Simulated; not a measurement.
# EuGaP2: one candidate of a structure search

Where does this trial cell of EuGaP2 go when cell and atoms are let free?

Program: an electronic-structure code. Level of theory: DFT PBE, scalar-relativistic, plane waves, PAW. These are calculated values, not measurements.

**1. The structure to begin with**

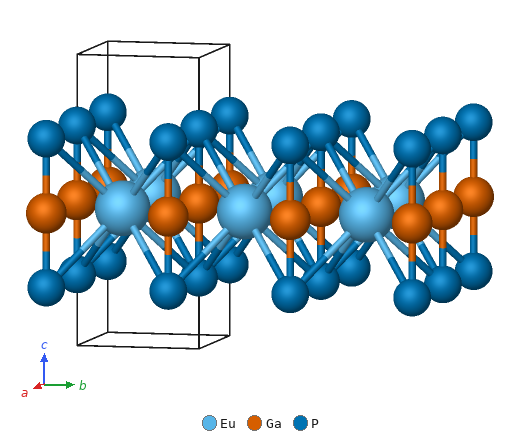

The starting structure, seen slightly off an axis (europium blue, gallium orange, phosphorus blue). 2×3×1 cells are drawn. Atoms on the faces are drawn again on the opposite ones.

Coordinates:

```cif
data_structure
_symmetry_space_group_name_H-M 'P 1'
_symmetry_Int_Tables_number 1
_cell_length_a 3.3219
_cell_length_b 3.3219
_cell_length_c 7.7342
_cell_angle_alpha 90.000
_cell_angle_beta 90.000
_cell_angle_gamma 90.000
_cell_volume 85.34
loop_
_atom_site_label
_atom_site_type_symbol
_atom_site_fract_x
_atom_site_fract_y
_atom_site_fract_z
_atom_site_occupancy
Eu1 Eu 0.50000 0.50000 0.50000 1
Ga1 Ga 0.00000 0.00000 0.50000 1
P1 P 0.00000 0.00000 0.24428 1
P2 P 0.00000 0.00000 0.75572 1
```

A structure generator made this guess: random cell by space group and Wyckoff sites (P4/mmm, No. 123). Its size is a rough estimate.

**2. Probe: one point on a coarse mesh**

File input.yaml:

```yaml
crystal:
  lattice:
    - [3.32186184, 0.0, 0.0]
    - [0.0, 3.32186184, 0.0]
    - [0.0, 0.0, 7.73418225]
  atoms:
    - { symbol: Eu, position: [0.5, 0.5, 0.5], spin: 7.0 }
    - { symbol: Ga, position: [0.0, 0.0, 0.5] }
    - { symbol: P, position: [0.0, 0.0, 0.24427833] }
    - { symbol: P, position: [0.0, 0.0, 0.75572167] }
basis:
  ecutwfc: 420
kpoints:
  mp_grid: { grid: [6, 6, 2] }
hamiltonian:
  xc: pbe
scf:
  occupations: { method: gaussian, width: 0.1 }
  lower_state_search: "off"
output:
  forces: true
  stress: true
  eigenvalues: true
  populations: true
magnetization:
  spin_polarized: true
```

Started as:

```sh
> dft run input.yaml --threads 1 --pin off --max-ram 2048MiB --backend cpu --events-out ev --progress --plain --runs-dir out
```

The log of the run, cut to the lines that bear on the results:

```text
Warning: RAYON_NUM_THREADS=1 ignored (pool sized by the plan → 1); use --threads N
Eu: projections on atomic orbitals take those of the free atom [Kr 4d10] 4f7 5s2 5p6 5d0 6s2, of charge +0.00 (hamiltonian.pseudopotentials.projection_atoms); the dataset's partial waves leave at most 1.0e-3 of an orbital's norm unspanned inside its sphere
[...]
Pseudopotentials: kind: paw
Pseudopotential: Eu, paw, valence charge 17, recommended cutoff 420 eV (normal), Eu.paw
Pseudopotential: Ga, paw, valence charge 13, recommended cutoff 420 eV (normal), Ga.paw
Pseudopotential: P, paw, valence charge 5, recommended cutoff 420 eV (normal), P.paw
Functional definition: PBE
[...]
Crystal: 4 atoms, lattice volume = 85.345 Å³
[...]
Fermi energy:    8.908331 eV
[...]
--- Forces (eV/Å), atoms counted from 1 ---
  atom   1  Eu     0.00000000    -0.00000000     0.00000000
  atom   2  Ga     0.00000000    -0.00000000     0.00000000
  atom   3  P      0.00000000     0.00000000    -4.53836584
  atom   4  P      0.00000000     0.00000000     4.53836584
[...]
--- Stress (GPa, compression-positive) ---
       48.878303       0.000000       0.000000
        0.000000      48.878303       0.000000
        0.000000       0.000000      34.385831
  P = ⅓ Tr σ = 44.0475 GPa (440.475 kbar)
--- Band table (eV; the first three rows and the last of 40) ---
[...]
--- Löwdin populations: 4 sites ---
  site symbol       q [e]    m [muB]
     0     Eu     17.4550     6.7929
     1     Ga     12.7620     0.0252
     2      P      4.7886    -0.1458
     3      P      4.7886    -0.1458
  spilling = 0.005149 (of n_electrons = 40.000000)
```

Run time: 14 s. Hardware: 1 thread of Arm Neoverse V1, shared host; peak memory 0.4 GiB.

By site:

| atom | moment in the atom's sphere (μB) | Löwdin electrons |
| --- | --- | --- |
| Eu1 | 6.30 | 17.45 |
| Ga2 | 0.03 | 12.76 |
| P3 | -0.05 | 4.79 |
| P4 | -0.05 | 4.79 |

The Löwdin counts miss 0.21 of the 40 electrons, which the atomic orbitals do not span, so they are no charges.

The probe gives pressure 44.0 GPa, largest force 4.54 eV/Å, gap on this mesh none (metal). A guess like this is first relaxed loosely on the coarse mesh.

(Continued in part 2 of 3.)
